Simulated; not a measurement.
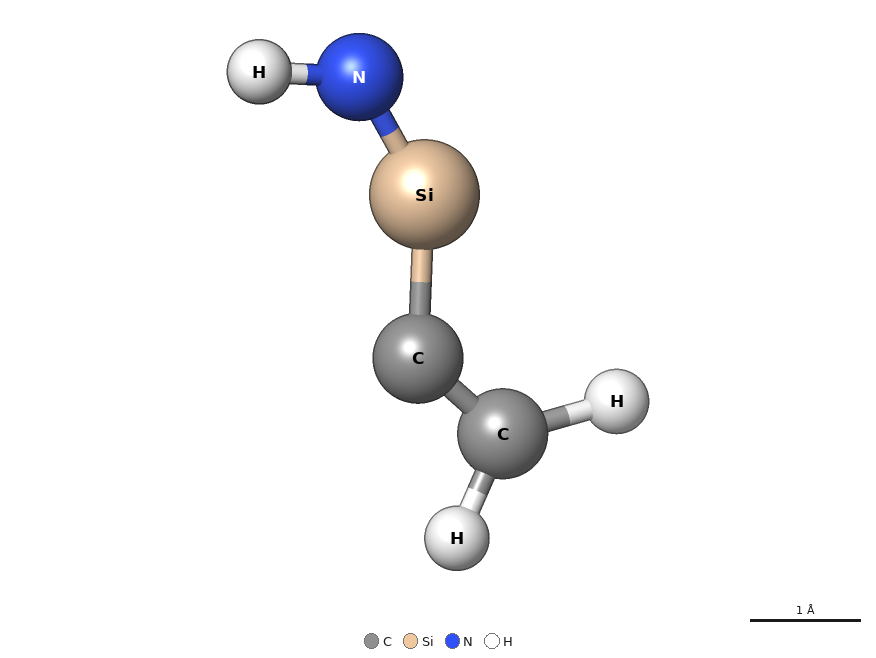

The structure as it stands in the input.

The calculation was set up as follows.

```yaml
crystal:
  periodic: [false, false, false]
  atoms:
    - {symbol: C, position_ang: [-0.888190, 1.111535, 0.267852]}
    - {symbol: C, position_ang: [-0.368376, 0.335138, -0.304809]}
    - {symbol: Si, position_ang: [0.631253, -0.678146, 0.178784]}
    - {symbol: N, position_ang: [1.395981, -1.651699, -0.107869]}
    - {symbol: H, position_ang: [-1.499415, 1.612572, -0.419264]}
    - {symbol: H, position_ang: [-0.765447, 1.306945, 1.386227]}
    - {symbol: H, position_ang: [1.494195, -2.036345, -1.000921]}
basis:
  gaussian: {orbitals: def2-SVP}
hamiltonian: {xc: pbe, dispersion: d4}
relax: {f_tol: 0.03, max_steps: 250}
```

It was started with:

```sh
dft run in.yaml --threads 2 --pin off --events-out ev --progress --plain --max-ram 4352MiB
```

What the program printed (its end):

```
mean field -11472.84556601 eV, -421.6192979769 hartree, gradient 1.0e-5 eV, S^2 0.000000; 1 other end points of the search recorded, 0 dependent functions left out
the calculation of the forces begins
reference -11472.84559798 eV, -421.6192991516 hartree; 18, 18 occupied and 57, 57 virtual orbitals, 858 factors
Total energy: -11472.98004086 eV, -421.6242398366 hartree
Atom 0 at    -1.099180     1.375052     0.338625 Å, force     0.008563     0.006961    -0.017429 eV/Å
Atom 1 at    -0.374296     0.398864    -0.210993 Å, force    -0.000892    -0.025171     0.003848 eV/Å
Atom 2 at     0.806241    -0.852862     0.189980 Å, force    -0.013403     0.015537     0.012163 eV/Å
Atom 3 at     1.745752    -2.101079    -0.216665 Å, force     0.014402    -0.012009    -0.023149 eV/Å
Atom 4 at    -1.780562     1.952599    -0.318908 Å, force    -0.008184     0.017996     0.011378 eV/Å
Atom 5 at    -1.091806     1.678273     1.401974 Å, force     0.002322    -0.011105    -0.005579 eV/Å
Atom 6 at     1.793851    -2.450846    -1.184012 Å, force    -0.002809     0.007792     0.018768 eV/Å
Dipole moment:    -0.298996     0.347190    -0.003259 e Å
```

Time and hardware: the run behind this (7 atoms in its input) took 11 s of wall time on 2 threads of Arm Neoverse V2. The host was shared, and the program was a development build.
